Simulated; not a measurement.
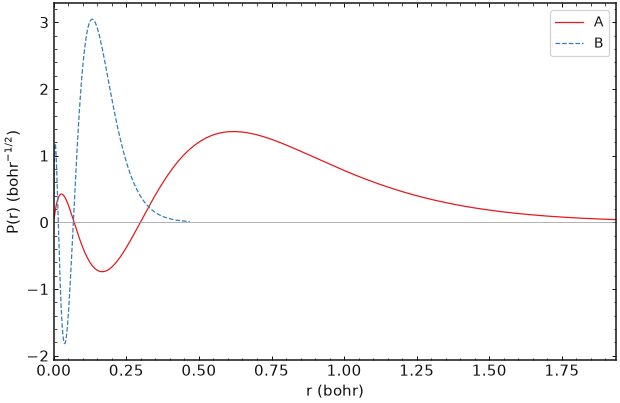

Two nuclei with the same 20 electrons, [Ar] 3d2 (high spin), were computed: Ni⁸⁺; U⁷²⁺. Computed with the in-house radial solver: scalar-relativistic Kohn-Sham, SCAN, spin-polarised, spherical densities, finite nucleus.

The plot shows P(r) = r R(r) of the 3s down orbital in both runs (large components where relativistic).

**Assign A and B.**

A is Ni⁸⁺ (⟨r⟩ = 0.692 bohr, eigenvalue −283.7 eV); B is U⁷²⁺ (⟨r⟩ = 0.141 bohr, eigenvalue −10.63 keV). The larger nuclear charge pulls the orbital in.

Run times: of two timed runs behind this, the shorter took 0.11 s of wall time and the longer 0.13 s, on one thread (processor not recorded).
